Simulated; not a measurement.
# Single-point calculation of CH₄InO₂

The run: single-point calculation of CH₄InO₂, multiplicity 2. Method and program: HF/def2-SVP, UHF, core potentials def2-SVP.

The geometry was optimised with B3LYP/def2-SVP.

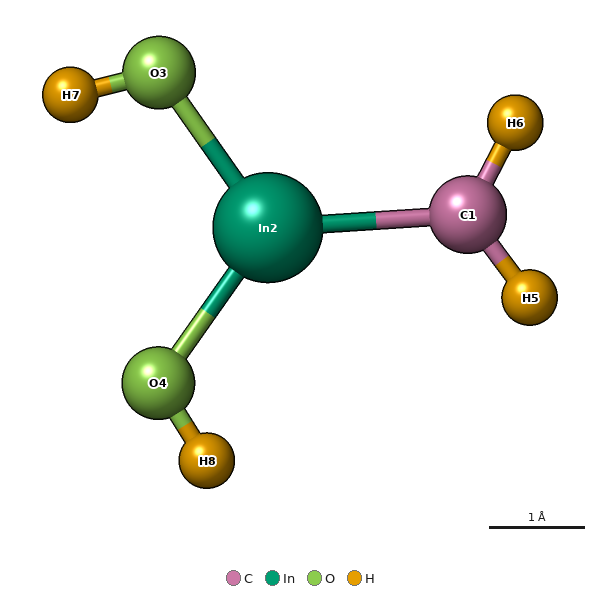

**Figure 1.** The structure (ball-and-stick view, seen on its broad side; atoms are numbered from 1 in the order of the input). Sticks mark near contacts. Bond lengths as drawn: C–H 1.10 Å, C–In 2.12 Å, H–O 0.97 Å and In–O 2.01 Å.

**Input file**
```yaml
basis:
  gaussian:
    orbitals: def2-SVP
crystal:
  periodic: [false, false, false]
  atoms:
    - {symbol: C, position_ang: [-0.192931, 0.640427, -1.445384]}
    - {symbol: In, position_ang: [0.081266, -0.439493, 0.357916]}
    - {symbol: O, position_ang: [1.530742, -1.813024, 0.541576]}
    - {symbol: O, position_ang: [-0.958721, -0.313216, 2.078543]}
    - {symbol: H, position_ang: [-0.973846, 1.397521, -1.574243]}
    - {symbol: H, position_ang: [0.452859, 0.465286, -2.312781]}
    - {symbol: H, position_ang: [1.520448, -2.212855, 1.422917]}
    - {symbol: H, position_ang: [-1.671818, 0.338953, 2.039158]}
magnetization:
  spin_polarized: true
  initial_magnetization: 1
hamiltonian:
  xc: hf
```

Hardware: 1 thread of Arm Neoverse V2, 112 GiB of memory available, shared host.

Run as:
```bash
dft run job.yaml --threads 1 --pin off --max-ram 3480MiB --events-out events.jsonl --progress --plain --runs-dir runs
```

**Log**
```
Functional definition: HF
  name "HF"
  exchange = exact_x
  correlation = 0
954 factors; integrals over basis functions are off by at most 7.3e-4 eV
mean field evaluation 1: about -10305.9437 eV, gradient 3.7e1 eV
mean field evaluation 2: about -10305.9636 eV, gradient 3.7e1 eV
mean field evaluation 4: about -10311.4906 eV, gradient 2.2e0 eV
mean field evaluation 8: about -10311.5421 eV, gradient 2.2e-1 eV
mean field evaluation 16: about -10310.9905 eV, gradient 7.5e0 eV
mean field -10311.54367034 eV, -378.9422404696 hartree, gradient 1.9e-5 eV, S^2 0.764572; 1 other end points of the search recorded, 0 dependent functions left out
reference -10311.54367034 eV, -378.9422404696 hartree; 24, 23 occupied and 64, 65 virtual orbitals, 954 factors
Total energy: -10311.54367034 eV, -378.9422404696 hartree
```

**Summary**

| quantity | value |
| --- | --- |
| outcome | converged |
| total energy | −378.942240 hartree |
| basis functions | 88 |
| ⟨S²⟩ | 0.765 |
| SCF solution under orbital rotations | stable |
| wall time | 2.4 s |
| peak memory | 0.19 GiB |
